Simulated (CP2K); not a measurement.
# IF (iodine monofluoride) at HF/3-21G

Aim: the energy change on altering one bond length of IF (iodine monofluoride) at HF/3-21G, from 2 runs. 

Program for the calculation: CP2K 2026.2.

8 further runs of the same task are left out: 6 that didn't finish, 2 set aside as unsound or not needed.

## (1) The system as given

IF has 2 atoms, charge 0, and is taken as a singlet. As SMILES, `FI`. Geometry: the measured bond length.

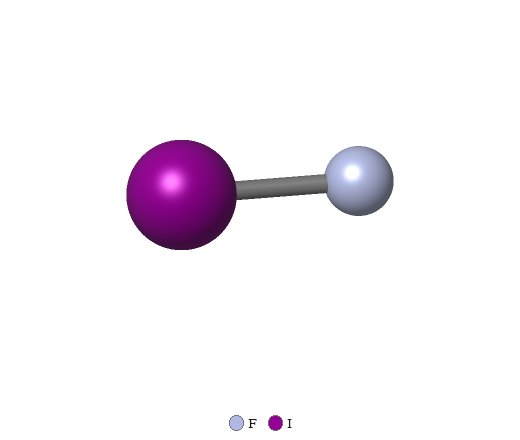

Viewed from a chosen angle; fluorine light blue, iodine purple.

## (2) The energy at HF/3-21G

The input, calc.inp:

```
&GLOBAL
   PROJECT calc
   RUN_TYPE ENERGY
   PRINT_LEVEL MEDIUM
&END GLOBAL

&FORCE_EVAL
   METHOD QUICKSTEP
   &DFT
      BASIS_SET_FILE_NAME ./3_21g.basis
      POTENTIAL_FILE_NAME POTENTIAL
      CHARGE 0
      MULTIPLICITY 1
      &QS
         METHOD GAPW
         EPS_DEFAULT 1.0E-10
      &END QS
      &MGRID
         CUTOFF 280
         REL_CUTOFF 50
         NGRIDS 4
      &END MGRID
      &POISSON
         PERIODIC NONE
         POISSON_SOLVER MULTIPOLE
      &END POISSON
      ! SCF settings
      &SCF
         SCF_GUESS ATOMIC
         EPS_SCF 1.0E-07
         MAX_SCF 100
         ADDED_MOS 5
         &DIAGONALIZATION
            ALGORITHM STANDARD
         &END DIAGONALIZATION
         &MIXING
            METHOD DIRECT_P_MIXING
            ALPHA 0.4
         &END MIXING
      &END SCF
      ! exchange and correlation
      &XC
         &XC_FUNCTIONAL NONE
         &END XC_FUNCTIONAL
         ! exact exchange
         &HF
            FRACTION 1
            &SCREENING
               EPS_SCHWARZ 1.0E-10
               SCREEN_ON_INITIAL_P F
            &END SCREENING
            &INTERACTION_POTENTIAL
               POTENTIAL_TYPE COULOMB
            &END INTERACTION_POTENTIAL
            &MEMORY
               MAX_MEMORY 1050
            &END MEMORY
         &END HF
      &END XC
      &PRINT
         &MOMENTS
            PERIODIC F
            REFERENCE COM
            MAX_MOMENT 1
         &END MOMENTS
         &MO ON
            ENERGIES T
            OCCUPATION_NUMBERS T
            NDIGITS 6
            &EACH
               QS_SCF 0
            &END EACH
            ADD_LAST NUMERIC
         &END MO
         &LOWDIN ON
         &END LOWDIN
         &HIRSHFELD OFF
         &END HIRSHFELD
      &END PRINT
   &END DFT
   &SUBSYS
      ! box in angstrom
      &CELL
         ABC [angstrom] 7 7 8.9
         PERIODIC NONE
      &END CELL
      &COORD
         F      0.000000     0.000000     0.000000
         I      0.000000     0.000000     1.909759
      &END COORD
      &TOPOLOGY
         &CENTER_COORDINATES
         &END CENTER_COORDINATES
      &END TOPOLOGY
      &KIND F
         BASIS_SET 3-21G
         POTENTIAL ALL
         LEBEDEV_GRID 194
         RADIAL_GRID 100
      &END KIND
      &KIND I
         BASIS_SET 3-21G
         POTENTIAL ALL
         LEBEDEV_GRID 194
         RADIAL_GRID 100
      &END KIND
   &END SUBSYS
&END FORCE_EVAL
```

Started as:

```
$ OMP_NUM_THREADS=1 cp2k.psmp calc.inp > calc.out
```

Log:

```text
CP2K| version string:                                       CP2K version 2026.2
[...]
 GLOBAL| Method name                                                        CP2K
[...]
 GLOBAL| Run type                                                         ENERGY
[...]
 DFT| Spin restricted Kohn-Sham (RKS) calculation                            RKS
 DFT| Multiplicity                                                             1
[...]
 DFT| Charge                                                                   0
[...]
 QS| Method:                                                                GAPW
[...]
 QS| Density cutoff [a.u.]:                                                140.0
[...]
 QS| Relative density cutoff [a.u.]:                                        25.0
[...]
                             - Atoms:                                          2
[...]
                             - Spherical basis functions:                     40
[...]
 Number of electrons:                                                         62
[...]
     1 P_Mix/Diag. 0.40E+00    2.3     0.46866826     -6986.0812715212 -6.99E+03
[...]
    14 DIIS/Diag.  0.11E-06    0.2     0.00000002     -6986.1548270431  1.27E-11
  *** SCF run converged in    14 steps ***
[...]
  Overlap energy of the core charge distribution:               0.00000000495176
  Self energy of the core charge distribution:              -1689.37192987044591
  Core Hamiltonian energy:                                  -6008.34750944888401
  Hartree energy:                                             221.72147937931828
  Exchange-correlation energy:                                  0.00000000000000
  Hartree-Fock Exchange energy:                              -183.90322141163148
[...]
                     Mulliken Population Analysis
 #  Atom  Element  Kind  Atomic population                           Net charge
       1     F        1          9.482571                             -0.482571
       2     I        2         52.517429                              0.482571
 # Total charge                             62.000000                  0.000000
[...]
  Dipole moment [Debye]
    X=  0.4923187E-09 Y=  0.4922855E-09 Z=  0.2467122E+01  Total=      2.4671220
 ENERGY| Total FORCE_EVAL ( QS ) energy [hartree]          -6986.154827043104888
[...]
```

Run time: 6 s. Hardware: 1 thread of Arm Neoverse N1, shared host; peak memory 0.31 GiB.

## (3) The distorted shape

The input, molecule.inp:

```
&GLOBAL
    PROJECT molecule
    RUN_TYPE ENERGY
    PRINT_LEVEL MEDIUM
&END GLOBAL

&FORCE_EVAL
    METHOD Quickstep
    &DFT
        BASIS_SET_FILE_NAME ./3_21g.basis
        POTENTIAL_FILE_NAME POTENTIAL
        &QS
            METHOD GAPW
            EPS_DEFAULT 1.0E-10
        &END QS
        &MGRID
            CUTOFF 280
            REL_CUTOFF 50
            NGRIDS 4
        &END MGRID
        &POISSON
            PERIODIC NONE
            POISSON_SOLVER MULTIPOLE
        &END POISSON
        &SCF
            SCF_GUESS ATOMIC
            EPS_SCF 1.0E-07
            MAX_SCF 150
            ADDED_MOS 3
            &DIAGONALIZATION
                ALGORITHM STANDARD
            &END DIAGONALIZATION
            &MIXING
                METHOD DIRECT_P_MIXING
                ALPHA 0.4
            &END MIXING
        &END SCF
        &XC
            &XC_FUNCTIONAL NONE
            &END XC_FUNCTIONAL
            &HF
                FRACTION 1
                &SCREENING
                    EPS_SCHWARZ 1.0E-10
                &END SCREENING
                &MEMORY
                    MAX_MEMORY 1050
                &END MEMORY
            &END HF
        &END XC
        &PRINT
            &MOMENTS
                PERIODIC F
                REFERENCE COM
                MAX_MOMENT 1
            &END MOMENTS
            &MO ON
                ENERGIES T
                OCCUPATION_NUMBERS T
                NDIGITS 6
                &EACH
                    QS_SCF 0
                &END EACH
                ADD_LAST NUMERIC
            &END MO
            &LOWDIN ON
            &END LOWDIN
            &HIRSHFELD OFF
            &END HIRSHFELD
        &END PRINT
    &END DFT
    &SUBSYS
        &CELL
            ABC 7 7 11.2
            PERIODIC NONE
        &END CELL
        &COORD
            F      0.000000     0.000000    -2.291741
            I      0.000000     0.000000     1.909759
        &END COORD
        &TOPOLOGY
            &CENTER_COORDINATES
            &END CENTER_COORDINATES
        &END TOPOLOGY
        &KIND F
            BASIS_SET 3-21G
            POTENTIAL ALL
            LEBEDEV_GRID 194
            RADIAL_GRID 100
        &END KIND
        &KIND I
            BASIS_SET 3-21G
            POTENTIAL ALL
            LEBEDEV_GRID 194
            RADIAL_GRID 100
        &END KIND
    &END SUBSYS
&END FORCE_EVAL
```

Started as:

```
$ OMP_NUM_THREADS=1 cp2k.psmp molecule.inp > molecule.out
```

Log:

```text
CP2K| version string:                                       CP2K version 2026.2
[...]
 GLOBAL| Method name                                                        CP2K
[...]
 GLOBAL| Run type                                                         ENERGY
[...]
 DFT| Spin restricted Kohn-Sham (RKS) calculation                            RKS
 DFT| Multiplicity                                                             1
[...]
 DFT| Charge                                                                   0
[...]
 QS| Method:                                                                GAPW
[...]
 QS| Density cutoff [a.u.]:                                                140.0
[...]
 QS| Relative density cutoff [a.u.]:                                        25.0
[...]
                             - Atoms:                                          2
[...]
                             - Spherical basis functions:                     40
[...]
 Number of electrons:                                                         62
[...]
     1 P_Mix/Diag. 0.40E+00    2.3     0.63999879     -6985.6437668399 -6.99E+03
[...]
    33 DIIS/Diag.  0.26E-07    0.3     0.00000007     -6985.9101912191 -5.46E-12
  *** SCF run converged in    33 steps ***
[...]
  Overlap energy of the core charge distribution:               0.00000000000000
  Self energy of the core charge distribution:              -1689.37192987044591
  Core Hamiltonian energy:                                  -6008.62160088657129
  Hartree energy:                                             221.99944195725860
  Exchange-correlation energy:                                  0.00000000000000
  Hartree-Fock Exchange energy:                              -183.62496807166400
[...]
                     Mulliken Population Analysis
 #  Atom  Element  Kind  Atomic population                           Net charge
       1     F        1          9.231808                             -0.231808
       2     I        2         52.768192                              0.231808
 # Total charge                             62.000000                  0.000000
[...]
  Dipole moment [Debye]
    X=  0.2963288E-09 Y=  0.2962909E-09 Z=  0.4664482E+01  Total=      4.6644820
 ENERGY| Total FORCE_EVAL ( QS ) energy [hartree]          -6985.910191219095395
[...]
```

It took 11 s on 1 thread of Arm Neoverse N1, shared host; peak memory 0.35 GiB.

## (4) Outcome

Level: HF/3-21G.

| quantity | value |
| --- | --- |
| first shape: total energy | -6986.15483 Eh |
| first shape: dipole moment | 2.47 D |
| first shape: HOMO energy | -10.45 eV |
| first shape: LUMO energy | 1.46 eV |
| first shape: HOMO–LUMO gap | 11.91 eV |
| distorted shape: total energy | -6985.91019 Eh |
| distorted shape: dipole moment | 4.66 D |
| distorted shape: HOMO energy | -9.13 eV |
| distorted shape: LUMO energy | -5.17 eV |
| distorted shape: HOMO–LUMO gap | 3.97 eV |
| energy change with the F1–I2 bond stretched from 1.910 to 4.202 Å | 6.657 eV |

In words: One bond (distorted shape) is far stretched, which a spin-restricted single reference describes badly; a broken-symmetry solution may lie lower. With the F1–I2 bond stretched from 1.910 to 4.202 Å the energy rises by 6.66 eV (154 kcal/mol). The first shape isn't relaxed at this level, so the change isn't measured from a minimum. A restricted reference can't describe the breaking bond well at this length. Relativity is left out (first shape) although the molecule holds a heavy atom. Relativity is left out (distorted shape) although the molecule holds a heavy atom.
